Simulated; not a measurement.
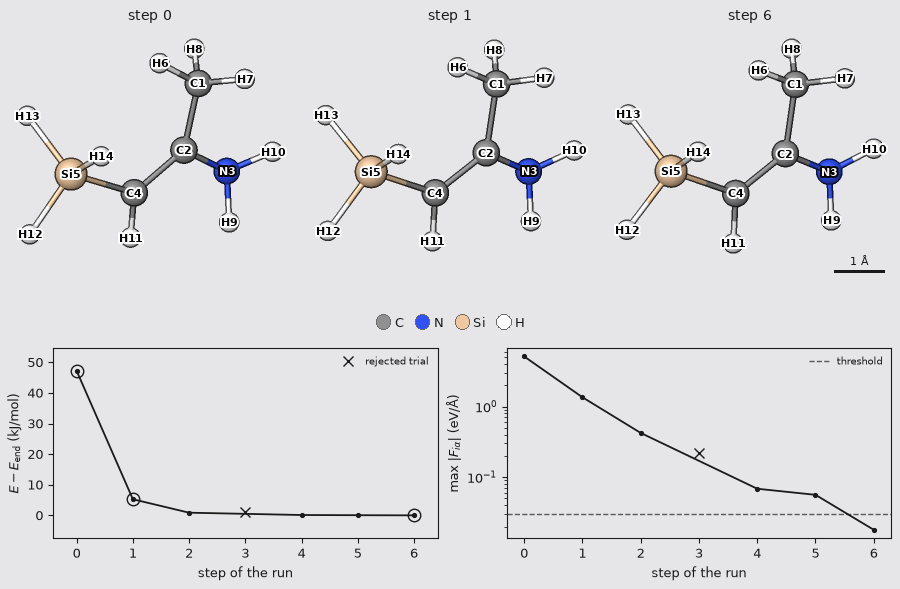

Frames of a relaxation of C3H9NSi (coarse preliminary run), marked on the history of the run. Style: ball-and-stick. Shown from a free direction.

The start comes from a force field.

All numbers below come from RKS PBE-D4/def2-SVP.

The input:
```yaml
crystal:
  periodic: [false, false, false]
  atoms:
    - {symbol: C, position_ang: [-1.383600, -0.553100, 0.491300]}
    - {symbol: C, position_ang: [0.044000, -0.291200, 0.702100]}
    - {symbol: N, position_ang: [0.502000, -0.772000, 1.889200]}
    - {symbol: C, position_ang: [0.946400, 0.341700, -0.162700]}
    - {symbol: Si, position_ang: [0.533600, 1.068700, -1.814300]}
    - {symbol: H, position_ang: [-1.806700, -0.058800, -0.452100]}
    - {symbol: H, position_ang: [-1.624400, -1.579100, 0.457900]}
    - {symbol: H, position_ang: [-1.965700, -0.044100, 1.293500]}
    - {symbol: H, position_ang: [1.543900, -0.908300, 1.956400]}
    - {symbol: H, position_ang: [0.021600, -1.572400, 2.285700]}
    - {symbol: H, position_ang: [1.907300, 0.450600, 0.127200]}
    - {symbol: H, position_ang: [1.810800, 1.615000, -2.357300]}
    - {symbol: H, position_ang: [-0.496300, 2.210900, -1.687000]}
    - {symbol: H, position_ang: [-0.045800, 0.063100, -2.701200]}
basis:
  gaussian: {orbitals: def2-SVP}
hamiltonian: {xc: pbe, dispersion: d4}
relax: {f_tol: 0.03, max_steps: 200}
```

Command:
```bash
dft run in.yaml --threads 4 --pin off --events-out ev --progress --plain --max-ram 10444MiB
```

### Describe the path.

Over 5 accepted moves (6 points after the start) the energy falls by 47.2 kJ/mol. Largest force component: 5.1 eV/Å at the start, 0.018 eV/Å at the end. The line search rejected the trial step at point 3 of the run, counted from 0. The largest move after the best rigid fit is that of H6, 0.17 Å. Largest moves by element: H 0.17 Å, C 0.08 Å, Si 0.06 Å, N 0.06 Å. Among the contacts that change: C4–H11 1.010 → 1.106 Å, C1–H7 1.054 → 1.112 Å, Si5–H14 1.461 → 1.512 Å, C1–C2 1.467 → 1.509 Å. Bond angles that change, for instance: H6–C1–H8 101.7° → 108.2°, C1–C2–C4 128.2° → 123.2°, N3–C2–C4 118.8° → 123.2°. The run took of the order of 50 core-seconds on a shared host. From step 0 to 1: H9 moves most (0.11 Å), energy −41.9 kJ/mol. From step 1 to 6: H atoms move most (0.09 Å), energy −5.27 kJ/mol.

| step | E − E(0), kJ/mol | largest force component, eV/Å | note |
| --- | --- | --- | --- |
| 0 | 0.00 | 5.1227 |  |
| 1 | -41.93 | 1.3544 |  |
| 2 | -46.32 | 0.4233 |  |
| 3 | -46.21 | 0.2207 | rejected |
| 4 | -47.08 | 0.0687 |  |
| 5 | -47.14 | 0.0563 |  |
| 6 | -47.19 | 0.0180 |  |
